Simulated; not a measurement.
# Simulated STM of 1T-CoClI, 2 layers, AA, part 3 of 4

Aim: Tersoff-Hamann images and vacuum spectra of 1T-CoClI, 2 layers, AA.

Plane-wave DFT, r2SCAN-D4, built-in PAW (the session's first sound run).

So far, decay constant at -1.5 V (Å⁻¹): step 3 (images and spectra) 1.55.

## Step 4: Another functional: hamiltonian.xc = "rpbe"

This step: plane-wave DFT, RPBE, built-in PAW; Tersoff-Hamann images, but for the change named below.

The geometry is kept and the functional is RPBE; other changes against the main runs: but for the change named below files, cutoff 500 → 420 and no dispersion term, which doesn't act on the electrons.

Input file input.yaml:

```yaml
crystal:
  lattice:
    - [3.8104968541, 0.0, 0.0]
    - [-1.905248427, 3.2999870767, 0.0]
    - [0.0, 0.0, 26.0768456913]
  atoms:
    - { symbol: I, position: [0.6666666667, 0.3333333333, 0.3259596694], spin: 0.17 }
    - { symbol: Co, position: [0.0, 0.0, 0.3896969245], spin: 2.54 }
    - { symbol: Cl, position: [0.3333333333, 0.6666666667, 0.4349824617], spin: 0.12 }
    - { symbol: I, position: [0.6666666667, 0.3333333333, 0.5648431412], spin: -0.17 }
    - { symbol: Co, position: [0.0, 0.0, 0.6285468759], spin: -2.54 }
    - { symbol: Cl, position: [0.3333333333, 0.6666666667, 0.6740403306], spin: -0.12 }
magnetization:
  spin_polarized: true
kpoints:
  mp_grid: { grid: [18, 18, 1] }
hamiltonian:
  xc: rpbe
scf:
  occupations: { method: fermi_dirac, width: 0.05 }
  convergence: { dr2_threshold: 1.0e-09 }
  n_extra_bands: 13
efield:
  axis: 3
  dipole_correction: true
  ramp_position: 0.97
  ramp_width: 0.06
output:
  band_densities: [{ e_range: [-1.5, 0] }, { e_range: [0, 1.5] }]
  write_potential: true
  write_density: true
  volumetric_format: npy
```

On the command line:

```
> dft run input.yaml --threads 4 --pin off --max-ram 12288MiB --backend cpu --events-out ev --progress --plain --runs-dir out
```

Numbers of over 12 decimals in the logs are rounded to 6 here.

What it wrote:

```text
[...]
Crystal: 6 atoms, lattice volume = 327.906 Å³
Basis set: ecut = 420 eV, 6399 PW (Γ)
Bands: 54, of which v1, the nominal top of the filled ones, is band 41 counted from 1 (40 counted from 0)
Symmetry: 6 space group operations
k-points: 37 of 324 (time reversal used)
[...]
Starting moments: Σ|m| = 5.66 μB on 6 of 6 sites
[...]
SCF iter   2: F=—  HF=-27472.529511 eV  |F-HF|=—  |Δ(HF+E_count)|=    1.33e0  Δρ=1.01e-2 (↑9.99e-3 ↓1.01e-2)  dr2=2.88e-1  dr2_m=1.78e-1  M=-0.010 μB ∫|m|=5.934 μB  β_m=0.51  ethr=1.67e-3  p=-0.015 e·Å  D=-8.26e-3 V/Å  ΔV_dip=0.22 eV  dr2_dipole=1.43e-2  V_vac-E_F(+/−)=5.29/5.07 eV  ⟨swp⟩=3.6  Hψ=8262  notcnv=0  defer=130
density mixer auto → msr1: a metal under ldos (density of states about μ 1.50 of a free-electron gas's, 70 screened modes)
SCF iter   3: F=—  HF=-27474.473905 eV  |F-HF|=—  |Δ(HF+E_count)|=         —  Δρ=1.42e-2 (↑1.42e-2 ↓1.41e-2)  dr2=3.59e-1  dr2_m=2.90e-1  M=-0.010 μB ∫|m|=5.995 μB  β_m=1.00  ethr=3.51e-4  p=-0.037 e·Å  D=-2.04e-2 V/Å  ΔV_dip=0.53 eV  dr2_dipole=3.09e-4  V_vac-E_F(+/−)=5.41/4.88 eV  ⟨swp⟩=4.0  Hψ=9975  notcnv=0  defer=301  κ⁻¹=1.0e0(r=1)
[...]
SCF iter  15: F=-27474.233149 eV  HF=-27474.233149 eV  |F-HF|=9.09e-11  |Δ(HF+E_count)|=   1.64e-9  Δρ=2.16e-7 (↑1.14e-7 ↓2.16e-7)  dr2=1.77e-10  dr2_m=3.97e-11  M=-0.014 μB ∫|m|=5.963 μB  ethr=1.00e-12  p=-0.046 e·Å  D=-2.55e-2 V/Å  ΔV_dip=0.66 eV  dr2_dipole=1.26e-12  V_vac-E_F(+/−)=5.77/5.10 eV  ⟨swp⟩=12.8  Hψ=19297  notcnv=0
SCF 1 converged in 15 iterations: F = -27474.233149 eV  dr2 = 1.77e-10
[...]
SCF converged after 15 iterations
Magnetization: -0.0141 μB (40.9929 up, 41.0071 down)
Absolute magnetization: 5.9628 μB (∫|ρ↑−ρ↓|, with the PAW one-centre terms)
[...]
Per-site moments (μB) at R_I (Å): [(0.190634, 1.137366), (2.411238, 1.029970), (0.137746, 1.029970), (-0.185047, 1.137148), (-2.425371, 1.031030), (-0.145247, 1.031030)]
Free energy (F): -27474.233149 eV
[...]
Internal energy: -27474.218668 eV  (E = F + TS)
E sigma→0 (E₀):  -27474.225908 eV
Entropy (-TS):   -0.014480 eV (-2.413 meV/atom)
Fermi energy:    0.424843 eV
Dipole field:    D = -0.025492 V/Å  (p = -0.046195 e·Å, saw-weighted, corrected)
Work function:   Φ+ = 5.7672 eV   Φ− = 5.1025 eV
[...]
--- Band table (eV; the first three rows and the last of 74) ---
  k-point 0 ↑: bands = [... 37 lower, -0.3513, -0.3513, 0.4247, 0.4247, 0.6856, 2.0507, 2.0507, 3.7067, ... 9 higher]
  k-point 1 ↑: bands = [... 37 lower, -0.3587, -0.2727, 0.2683, 0.3955, 0.7185, 1.9617, 2.0286, 3.8096, ... 9 higher]
  k-point 2 ↑: bands = [... 37 lower, -0.3685, -0.1584, -0.1158, 0.3183, 0.7743, 1.7677, 1.9708, 4.0829, ... 9 higher]
  k-point 36 ↓: bands = [... 37 lower, -0.9719, -0.2516, -0.1500, -0.0007, 0.4977, 1.2722, 1.7469, 4.7352, ... 9 higher]
--- Band densities, each state counted as filled ---
  window                                       electrons  max residual (eV)  cut levels
  e_range: [-1.5, 0]                 4.154321 + 4.129630             3.4e-6           0
  e_range: [0, 1.5]                  2.919753 + 2.962963             4.9e-4           0
```

Run time: 74 s. Hardware: 4 threads of Arm Neoverse V1, shared host; peak memory 1.7 GiB; 4.8 min of CPU time.

Numbers from this step:

- energy at zero smearing: -27474.2259 eV
- total moment: -0.01413 μB
- site moments: 0.1906, 2.411, 0.1377, -0.1850, -2.425, -0.1452 μB
- work function, upper face: 5.767 eV
- work function, lower face: 5.102 eV
- dipole along the normal: -0.04620 e·Å
- decay constant at -1.5 V: 1.476 Å⁻¹
- decay constant at +1.5 V: 1.238 Å⁻¹
- step between the vacuum levels: 0.6647 eV

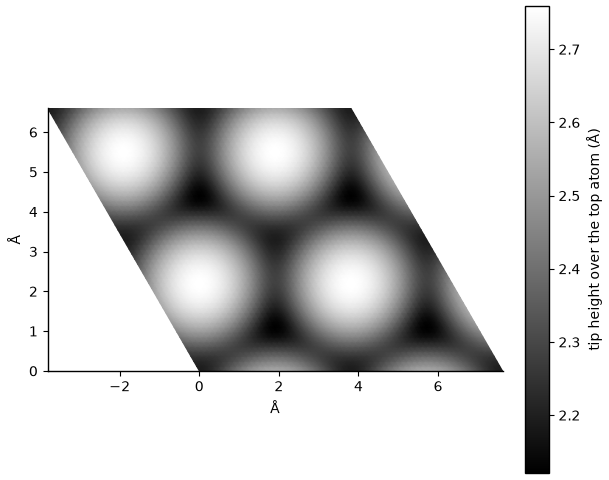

Tip height over the top atom over a1 and a2. Constant current at the density 7.194e-05 e/Å^3, sample bias -1.5 V. The cell is repeated, with its origin at the lower left corner.

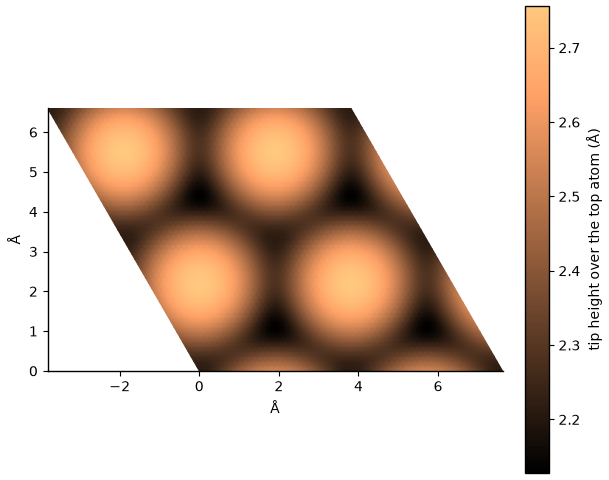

Tip height over the top atom over a1 and a2. Constant current at the density 5.159e-05 e/Å^3, sample bias -1.5 V, tip polarisation 0.4 along the up spin. The cell is repeated, with its origin at the lower left corner.

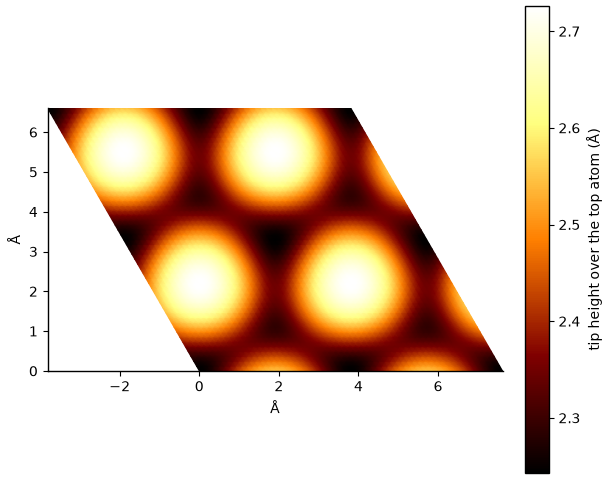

Tip height over the top atom over a1 and a2. Constant current at the density 9.123e-05 e/Å^3, sample bias +1.5 V. The cell is repeated, with its origin at the lower left corner.

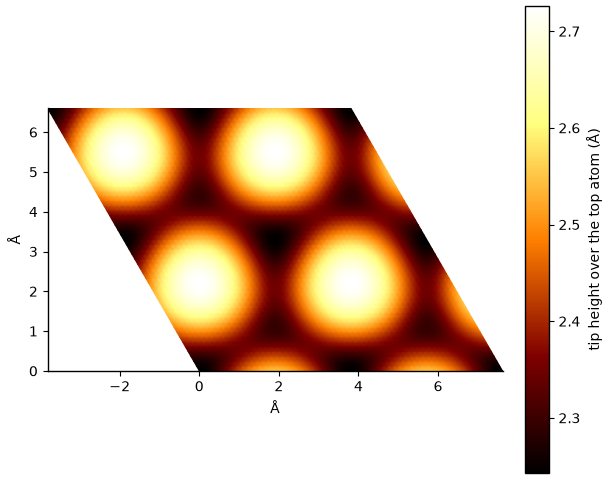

Tip height over the top atom over a1 and a2. Constant current at the density 1.273e-04 e/Å^3, sample bias +1.5 V, tip polarisation 0.4 along the up spin. The cell is repeated, with its origin at the lower left corner.

Site moment by atom:

```
atom  site moment (μB)
  I1              0.19
 Co2              2.41
 Cl3              0.14
  I4             -0.19
 Co5             -2.43
 Cl6             -0.15
```

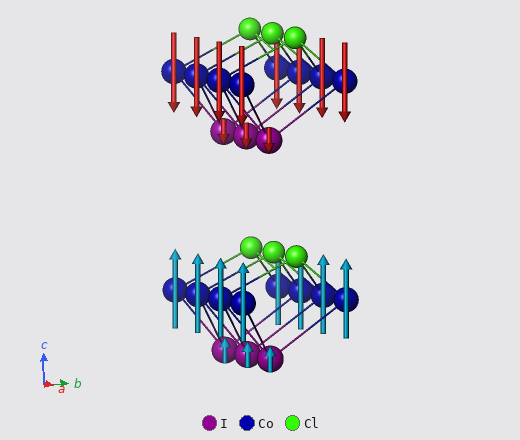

Site moment as arrows, the longest 2.43 μB. Up and down stand for the sign. Arrows give size and sign along the axis of quantisation, drawn up and down the page. Each arrow also spans its atom, so small moments look longer than they are. The two directions have two colours. 3×1×1 cells are drawn. Some periodic images of atoms are drawn too.

The work function of the upper face is 5.77 eV.

## Step 5: Another functional: hamiltonian.xc = "lda"

This step: plane-wave DFT, LDA, built-in PAW; Tersoff-Hamann images, but for the change named below.

The geometry is kept and the functional is LDA; other changes against the main runs: but for the change named below files, cutoff 500 → 420 and no dispersion term, which doesn't act on the electrons.

Edit input.yaml of step 4 so:

```diff
@@ -17,3 +17,3 @@
 hamiltonian:
-  xc: rpbe
+  xc: lda
 scf:
```

What it wrote:

```text
[...]
Crystal: 6 atoms, lattice volume = 327.906 Å³
Basis set: ecut = 420 eV, 6399 PW (Γ)
Bands: 54, of which v1, the nominal top of the filled ones, is band 41 counted from 1 (40 counted from 0)
Symmetry: 6 space group operations
k-points: 37 of 324 (time reversal used)
[...]
Starting moments: Σ|m| = 5.66 μB on 6 of 6 sites
[...]
SCF iter  30: F=-26925.717379 eV  HF=-26925.717379 eV  |F-HF|=4.73e-11  |Δ(HF+E_count)|=  3.64e-11  Δρ=1.90e-8 (↑1.90e-8 ↓9.52e-9)  dr2=3.78e-12  dr2_m=2.20e-13  M=-0.023 μB ∫|m|=5.649 μB  ethr=1.00e-12  p=-0.059 e·Å  D=-3.24e-2 V/Å  ΔV_dip=0.85 eV  dr2_dipole=1.06e-12  V_vac-E_F(+/−)=6.26/5.41 eV  ⟨swp⟩=1.0  Hψ=8322  notcnv=0
SCF 1 converged in 30 iterations: F = -26925.717379 eV  dr2 = 3.78e-12
[...]
SCF converged after 30 iterations
[...]
Magnetization: -0.0225 μB (40.9887 up, 41.0113 down)
Absolute magnetization: 5.6502 μB (∫|ρ↑−ρ↓|, with the PAW one-centre terms)
[...]
Per-site moments (μB) at R_I (Å): [(0.186986, 1.137366), (2.264712, 1.029970), (0.154811, 1.029970), (-0.184710, 1.137148), (-2.277959, 1.031030), (-0.166403, 1.031030)]
Free energy (F): -26925.717379 eV
[...]
Internal energy: -26925.607346 eV  (E = F + TS)
E sigma→0 (E₀):  -26925.662362 eV
Entropy (-TS):   -0.110033 eV (-18.339 meV/atom)
Fermi energy:    -0.022835 eV
Dipole field:    D = -0.032439 V/Å  (p = -0.058784 e·Å, saw-weighted, corrected)
Work function:   Φ+ = 6.2594 eV   Φ− = 5.4135 eV
[...]
--- Band table (eV; the first three rows and the last of 74) ---
  k-point 0 ↑: bands = [... 37 lower, -0.3966, -0.3966, -0.0635, 0.1169, 0.1169, 1.4102, 1.4102, 3.0843, ... 9 higher]
  k-point 1 ↑: bands = [... 37 lower, -0.3641, -0.3363, -0.0325, -0.0151, 0.0891, 1.3127, 1.3897, 3.1988, ... 9 higher]
  k-point 2 ↑: bands = [... 37 lower, -0.3895, -0.3456, -0.2269, 0.0165, 0.0646, 1.1005, 1.3379, 3.5027, ... 9 higher]
  k-point 36 ↓: bands = [... 37 lower, -1.1735, -0.4382, -0.2084, -0.1473, 0.0515, 0.6575, 1.2249, 4.2111, ... 9 higher]
--- Band densities, each state counted as filled ---
  window                                       electrons  max residual (eV)  cut levels
  e_range: [-1.5, 0]                 4.679012 + 4.716049             1.6e-7           0
  e_range: [0, 1.5]                  2.901235 + 2.882716             4.9e-6           0
```

It took 3.1 min on 4 threads; peak memory 2.7 GiB; 12 min of CPU time.

This step gave:

```
energy at zero smearing        : -26925.6624 eV
total moment                   : -0.02251 μB
site moments                   : 0.1870, 2.265, 0.1548, -0.1847, -2.278, -0.1664 μB
work function, upper face      : 6.259 eV
work function, lower face      : 5.413 eV
dipole along the normal        : -0.05878 e·Å
decay constant at -1.5 V       : 1.480 Å⁻¹
decay constant at +1.5 V       : 1.321 Å⁻¹
step between the vacuum levels : 0.8459 eV
```

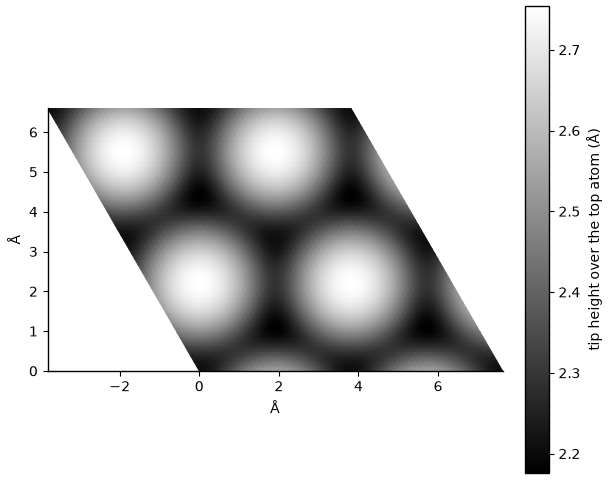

Tip height over the top atom over a1 and a2. Constant current at the density 1.198e-04 e/Å^3, sample bias -1.5 V. The cell is repeated, with its origin at the lower left corner.

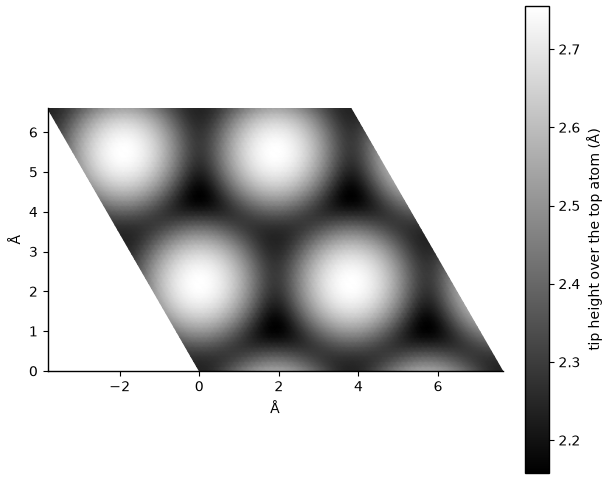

Tip height over the top atom over a1 and a2. Constant current at the density 8.844e-05 e/Å^3, sample bias -1.5 V, tip polarisation 0.4 along the up spin. The cell is repeated, with its origin at the lower left corner.

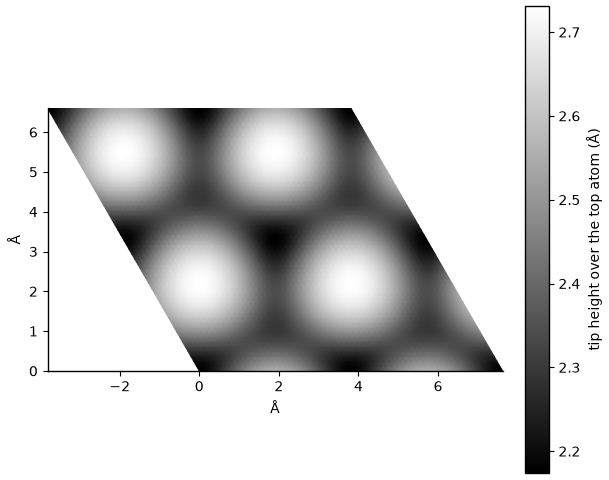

Tip height over the top atom over a1 and a2. Constant current at the density 7.818e-05 e/Å^3, sample bias +1.5 V. The cell is repeated, with its origin at the lower left corner.

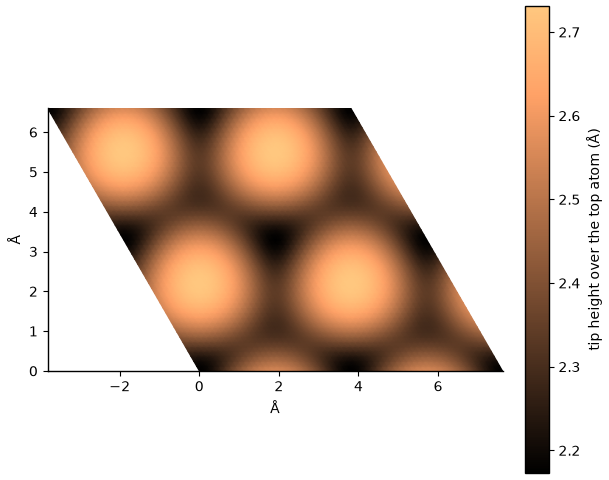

Tip height over the top atom over a1 and a2. Constant current at the density 1.089e-04 e/Å^3, sample bias +1.5 V, tip polarisation 0.4 along the up spin. The cell is repeated, with its origin at the lower left corner.

Site moment by atom:

```
atom  site moment (μB)
  I1              0.19
 Co2              2.26
 Cl3              0.15
  I4             -0.18
 Co5             -2.28
 Cl6             -0.17
```

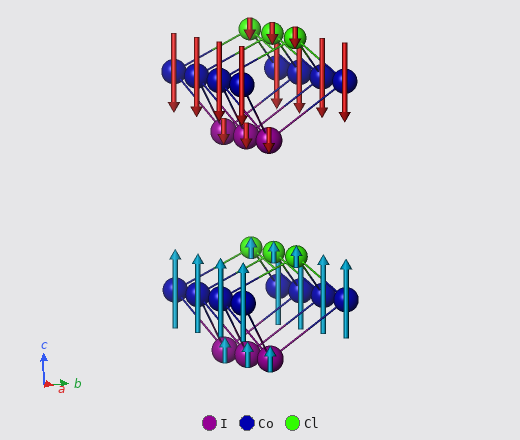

Site moment as arrows, the longest 2.28 μB. Up and down stand for the sign. Arrows give size and sign along the axis of quantisation, drawn up and down the page. Each arrow also spans its atom, so small moments look longer than they are. The two directions have two colours. 3×1×1 cells are drawn. Some periodic images of atoms are drawn too.

The work function of the upper face is 6.26 eV.

## Step 6: A changed input

This step: plane-wave DFT, r2SCAN-D4, built-in PAW; Tersoff-Hamann images.

A run with a changed input: it repeats the earlier run that gave the images with kpoints.mp_grid.grid from [18, 18, 1] to [5, 5, 1]; its output block differs too.

Edit input.yaml of step 5 so:

```diff
@@ -15,5 +15,6 @@
 kpoints:
-  mp_grid: { grid: [18, 18, 1] }
+  mp_grid: { grid: [5, 5, 1] }
 hamiltonian:
-  xc: lda
+  xc: r2scan
+  dispersion: d4
 scf:
```

What it wrote:

```text
[...]
Crystal: 6 atoms, lattice volume = 327.906 Å³
Basis set: ecut = 500 eV, 8201 PW (Γ), exchange–correlation on 120×120×768 points (64 copies of the dense FFT grid, shifted against one another)
Bands: 54, of which v1, the nominal top of the filled ones, is band 41 counted from 1 (40 counted from 0)
Symmetry: 6 space group operations
k-points: 5 of 25 (time reversal used)
[...]
Starting moments: Σ|m| = 5.66 μB on 6 of 6 sites
[...]
SCF iter  22: F=-27490.090024 eV  HF=-27490.090024 eV  |F-HF|=3.27e-11  |Δ(HF+E_count)|=  3.49e-10  Δρ=8.21e-8 (↑5.18e-8 ↓8.21e-8)  dr2=2.80e-11  dr2_τ=1.55e-13  dr2_m=6.05e-12  M=-0.000 μB ∫|m|=6.104 μB  ethr=1.00e-12  p=-0.058 e·Å  D=-3.22e-2 V/Å  ΔV_dip=0.84 eV  dr2_dipole=5.94e-14  V_vac-E_F(+/−)=5.89/5.05 eV  ⟨swp⟩=3.9  Hψ=1392  notcnv=0
SCF 1 converged in 22 iterations: F = -27490.090024 eV  dr2 = 2.80e-11
[...]
Symmetry: 2 space group operations
k-points: 9 of 25 (time reversal used)
[...]
SCF iter   1: F=—  HF=-27490.090024 eV  |F-HF|=—  |Δ(HF+E_count)|=         —  Δρ=3.03e-7 (↑2.97e-7 ↓3.03e-7)  dr2=2.92e-10  dr2_τ=8.52e-12  dr2_m=1.29e-10  M=-0.000 μB ∫|m|=6.104 μB  ethr=1.00e-12  p=-0.058 e·Å  D=-3.22e-2 V/Å  ΔV_dip=0.84 eV  dr2_dipole=5.42e-14  V_vac-E_F(+/−)=5.89/5.05 eV  ⟨swp⟩=1.8  Hψ=4211  notcnv=0
[...]
SCF converged after 22 iterations
[...]
Magnetization: -0.0000 μB (41.0000 up, 41.0000 down)
Absolute magnetization: 6.1006 μB (∫|ρ↑−ρ↓|, with the PAW one-centre terms)
[...]
Per-site moments (μB) at R_I (Å): [(0.170886, 1.137366), (2.540974, 1.029970), (0.120550, 1.029970), (-0.167964, 1.137148), (-2.543998, 1.031030), (-0.121937, 1.031030)]
Free energy (F): -27490.090024 eV
[...]
Internal energy: -27490.089113 eV  (E = F + TS)
E sigma→0 (E₀):  -27490.089568 eV
Entropy (-TS):   -0.000911 eV (-0.152 meV/atom)
Fermi energy:    0.400845 eV
Dipole field:    D = -0.032159 V/Å  (p = -0.058277 e·Å, saw-weighted, corrected)
Work function:   Φ+ = 5.8856 eV   Φ− = 5.0470 eV
[...]
--- Band table (eV; the first three rows and the last of 10) ---
  k-point 0 ↑: bands = [... 37 lower, -0.4834, -0.4834, -0.1830, -0.1830, 1.1420, 2.3987, 2.3987, 3.5793, ... 9 higher]
  k-point 1 ↑: bands = [... 37 lower, -1.4176, -0.9647, -0.4675, -0.4056, 1.2499, 1.9141, 2.2053, 4.5016, ... 9 higher]
  k-point 2 ↑: bands = [... 37 lower, -1.3659, -0.9960, -0.7095, -0.3882, 1.1351, 2.0393, 2.0782, 3.7668, ... 9 higher]
  k-point 4 ↓: bands = [... 37 lower, -1.1901, -1.1866, -0.9184, -0.7207, 0.6732, 1.3439, 1.7773, 4.6308, ... 9 higher]
--- Band densities, each state counted as filled ---
  window                                       electrons  max residual (eV)  cut levels
  e_range: [-1.5, 0]                 2.560000 + 2.560000             6.4e-7           0
  e_range: [0, 1.5]                  1.480000 + 2.920000             4.1e-4           0
```

Wall time 60 s (4 threads); peak memory 1.6 GiB; 3.9 min of CPU time.

```
                                                     quantity  this run  earlier run  difference
                                dipole along the normal (e·Å)  -0.05828     -0.05887      6.0e-4
                               decay constant at -1.5 V (Å⁻¹)     1.578        1.554       0.024
               corrugation at -1.5 V, setpoint from 2.5 Å (Å)    0.5940       0.6085      -0.015
corrugation at -1.5 V, setpoint from 2.5 Å, polarised tip (Å)    0.5506       0.5586     -0.0080
                               decay constant at +1.5 V (Å⁻¹)     1.299        1.302     -0.0031
               corrugation at +1.5 V, setpoint from 2.5 Å (Å)    0.5427       0.5455     -0.0028
```

What moves beyond 0.01 in its unit (for the dipole 0.5 % and 5e-5 e·Å, for corrugations under 0.1 Å a tenth of their size): decay constant at -1.5 V (+0.0242 Å⁻¹), dipole along the normal (+0.000598 e·Å) and corrugation at -1.5 V, setpoint from 2.5 Å (-0.0146 Å).

The change shows in the results, which are not taken further.

(Continued in part 4 of 4.)

[Logs are printed without paths, hosts, clocks, repeated set-up lines and the standing remarks that a program may print on its own settings, such as how far it seeks lower states.]

[Hosts, paths, dates, database ids (printed as entryN), source tags and the programs' standing remarks are cut or masked in the printed files.]
